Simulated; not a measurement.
## Atomic calculation, with input and output: In²⁺

- system: In²⁺ (Z = 49, 47 electrons) in the configuration [Kr] 4d10 5s1 (high spin).
- method: non-relativistic Kohn-Sham, PBE, spin-polarised, spherical densities, point nucleus (the in-house radial solver)

## Input
```
Z 49
configuration [Kr] 4d10 5s1
relativity non-relativistic
functional pbe,pbe
spin polarised
nucleus point
```

Energies in input and log are in hartree, lengths in bohr.

## Output
```
1s      1   1.0000        -985.43505161
2s      1   1.0000        -144.85858095
2p      1   3.0000        -135.32480108
3s      1   1.0000         -27.91235405
3p      1   3.0000         -24.01010800
3d      1   5.0000         -16.78126259
4s      1   1.0000          -4.72395732
4p      1   3.0000          -3.45129786
4d      1   5.0000          -1.37695890
5s      1   1.0000          -0.84972387
1s      2   1.0000        -985.43385939
2s      2   1.0000        -144.85823408
2p      2   3.0000        -135.32430929
3s      2   1.0000         -27.91130937
3p      2   3.0000         -24.00907518
3d      2   5.0000         -16.78044985
4s      2   1.0000          -4.72152841
4p      2   3.0000          -3.44794014
4d      2   5.0000          -1.36761790
5s      2   0.0000          -0.81069677
Etot -5741.223788569802
Ekin 5738.952316665552
Encl -13628.652401711122
Eh 2303.718596434638
Exc -155.24229995886952
err 8.586745030063288e-09
it 14
```

## Slater integrals of the outer shells (hartree)

```tsv
integral	value
F0(5s,5s)	0.3719
F0(5s,4d)	0.4549
G2(5s,4d)	0.0614
F0(5s,4p)	0.4667
G1(5s,4p)	0.0295
F0(5s,4s)	0.4695
G0(5s,4s)	0.0202
F0(4d,4d)	0.7826
F2(4d,4d)	0.3904
F4(4d,4d)	0.2559
F0(4d,4p)	0.8596
F2(4d,4p)	0.4296
G1(4d,4p)	0.5451
G3(4d,4p)	0.3344
```

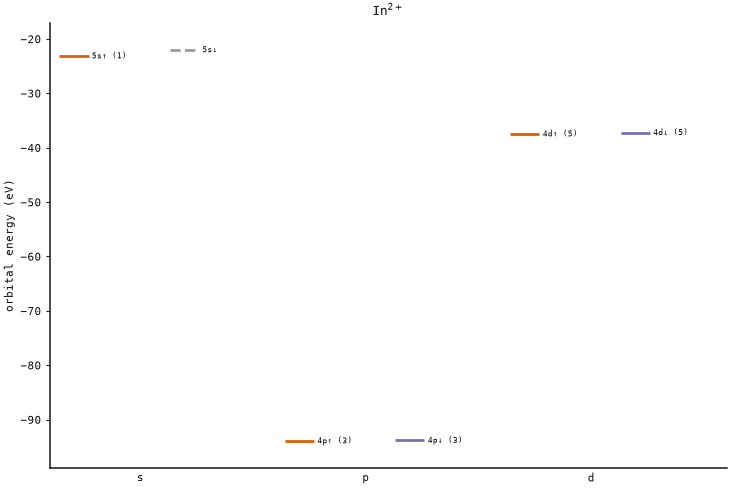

*The outer levels are drawn by angular momentum (occupations in brackets, up spins at the left of each column and down spins at the right, empty levels dashed).*

The highest occupied level is 5s up at −23.1 eV. From the top down the occupied levels run 5s up (−23.1 eV), 4d down (−37.2 eV), 4d up (−37.5 eV), 4p down (−93.8 eV), 4p up (−93.9 eV). The lowest empty level drawn is 5s down at −22.1 eV. The largest exchange splitting (down less up) among the shells drawn in both spins is that of 5s, 1.06 eV.

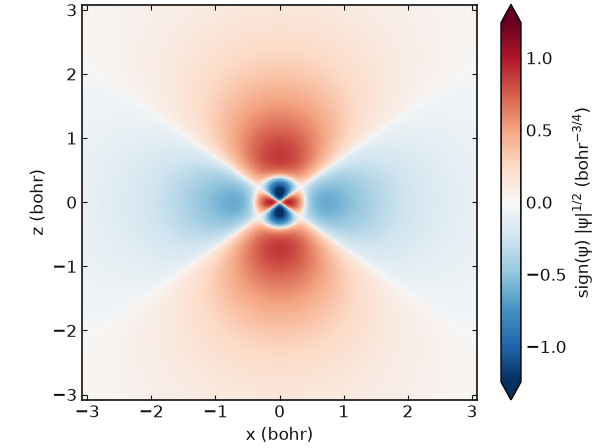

*The 4d(z²) orbital of down spin. The radial function comes from the spherical calculation and is multiplied by a real spherical harmonic; the overall sign is chosen so that the largest lobe of P(r) is positive. In the xz plane through the nucleus, the colour gives the signed square root of ψ.*

It has two nodal cones about z and 1 radial node, at r = 0.401 bohr. The outermost maximum of P² lies at 0.925 bohr, ⟨r⟩ = 1.15 bohr, 90 % of the charge lies within 1.79 bohr, and the eigenvalue is −37.2 eV, with 5 electrons in the shell for this spin.

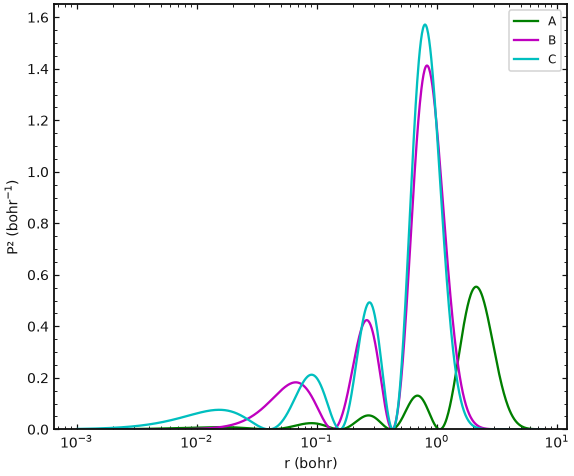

*The radial probability densities P² of 5s up, 4s up and 4p up.*

A is 5s up; B is 4p up; C is 4s up. 4s up: outer maximum at 0.797 bohr, ⟨r⟩ = 0.879 bohr, 3 nodes, eigenvalue −128.5 eV; 4p up: outer maximum at 0.828 bohr, ⟨r⟩ = 0.935 bohr, 2 nodes, eigenvalue −93.9 eV; 5s up: outer maximum at 2.12 bohr, ⟨r⟩ = 2.42 bohr, 4 nodes, eigenvalue −23.1 eV.

## Summary

| quantity | value |
| --- | --- |
| outcome | converged |
| total energy | −5741.2238 hartree |
| kinetic energy | 5738.9523 hartree |
| electron–nucleus energy | −13628.6524 hartree |
| Hartree energy | 2303.7186 hartree |
| exchange–correlation energy | −155.242300 hartree |
| radius at density 0.001 e/bohr³ | 3.61 bohr |
| SCF iterations | 14 |
| hardware | 1 CPU thread, shared host |

## Notes

Relativity is left out, which matters for an atom this heavy.

Run time: the run behind this took 0.19 s of wall time on one thread (processor not recorded).
